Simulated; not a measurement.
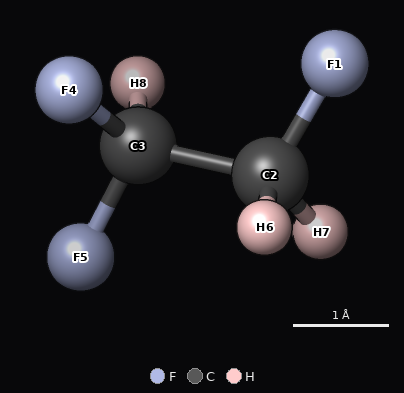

*The input geometry (ball-and-stick view, seen at a tilt; atoms are numbered from 1 in the order of the input).*

Bond lengths as drawn: C–C 1.51 Å, C–F 1.35 to 1.37 Å and C–H 1.09 Å.

Run report: C2H3F3, single-point calculation

The run: single-point calculation of C2H3F3. Method and program: MP2/cc-pVTZ, RHF.

The geometry comes from this level: PBE0-D4/def2-TZVP.

## The input
```yaml
basis:
  gaussian: {orbitals: cc-pVTZ}
crystal:
  periodic: [false, false, false]
  atoms:
    - symbol: F
      position_ang: [-1.142800, -0.681000, 1.163100]
    - symbol: C
      position_ang: [-0.188200, 0.195100, 0.711800]
    - symbol: C
      position_ang: [0.172900, -0.152400, -0.711300]
    - symbol: F
      position_ang: [0.824200, -1.335800, -0.756500]
    - symbol: F
      position_ang: [1.011700, 0.803600, -1.182200]
    - symbol: H
      position_ang: [0.701700, 0.118900, 1.342500]
    - symbol: H
      position_ang: [-0.588500, 1.211500, 0.747300]
    - symbol: H
      position_ang: [-0.698800, -0.217000, -1.370500]
total_charge: 0
magnetization: {spin_polarized: false}
correlation: {method: mp2}
```

Machine: 1 thread of Arm Neoverse V1, 24 GiB of memory available, shared host.

Command:
```bash
dft run input.yaml --threads 1 --pin off --max-ram 2610MiB --events-out events.jsonl --progress --plain --runs-dir runs
```

## What the program printed
```
Functional definition: HF
  name "HF"
  exchange = exact_x
  correlation = 0
1153 factors; integrals over basis functions are off by at most 1.1e-3 eV
mean field evaluation 1: about -10227.0475 eV, gradient 3.6e1 eV
mean field evaluation 2: about -10227.2186 eV, gradient 3.6e1 eV
mean field evaluation 4: about -10229.7169 eV, gradient 3.6e0 eV
mean field evaluation 8: about -10229.7535 eV, gradient 1.9e-1 eV
mean field -10229.75359333 eV, -375.9365105789 hartree, gradient 1.5e-6 eV, S^2 0.000000; 0 other end points of the search recorded, 0 dependent functions left out
5 core orbitals not correlated: weight in the atoms' cores, before any rotation towards them, 1.000 or more for the frozen orbitals, at most 0.000 for the correlated occupied ones
reference -10229.75359333 eV, -375.9365105789 hartree; 16, 16 occupied and 171, 171 virtual orbitals, 1153 factors
second order -29.44583857 eV of doubles, -0.00000000 eV of singles
Total energy: -10259.19943191 eV, -377.0186251874 hartree
```

## Summary

- outcome: converged
- total energy: −377.018625 hartree
- SCF energy: −375.936511 hartree
- MP2 energy: −377.018625 hartree
- correlation energy: −1.082115 hartree
- basis functions: 192
- SCF solution under orbital rotations: stable
- wall time: 5.1 s
- peak memory: 0.34 GiB
